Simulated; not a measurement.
# Electron bands of SbI₃ monolayer in an electric field

SbI₃ monolayer; a = 7.403 Å in the plane. Calculated with the PBE functional (a plane-wave cutoff of 420 eV and 12 × 12 × 1 k-points). The field stands at right angles to the layer. Each panel has its zero at its own valence-band top.

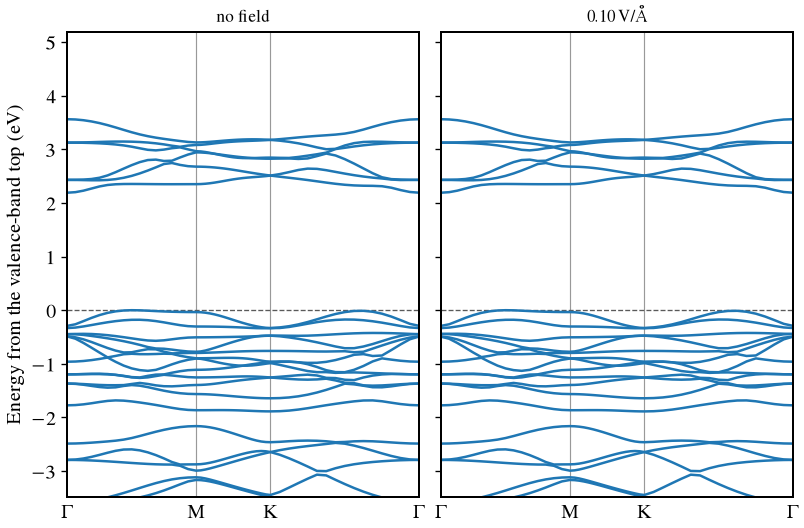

| field | gap on the path (eV) | smallest vertical gap (eV) | valence top | conduction bottom |
| --- | --- | --- | --- | --- |
| no field | 2.19 | 2.33 | between Γ and M (about 50 % of the way from Γ) | Γ |
| 0.10 V/Å | 2.19 | 2.33 | between Γ and M (about 50 % of the way from Γ) | Γ |

The gap on this path changes by less than 0.01 eV. PBE as a rule gives too small a gap, so the measured one is probably larger. Spin–orbit coupling is left out.

Measured cost of the runs behind these results (PBE-D3(BJ), SbI3, 8 atoms, k-mesh 12×12×1, cutoff 420 eV), all on 4 threads of Intel Xeon Platinum 8488C (Sapphire Rapids), shared host:

| run | wall time |
| --- | --- |
| SCF, bands and DOS | 61 s |
| SCF and bands | 64 s |
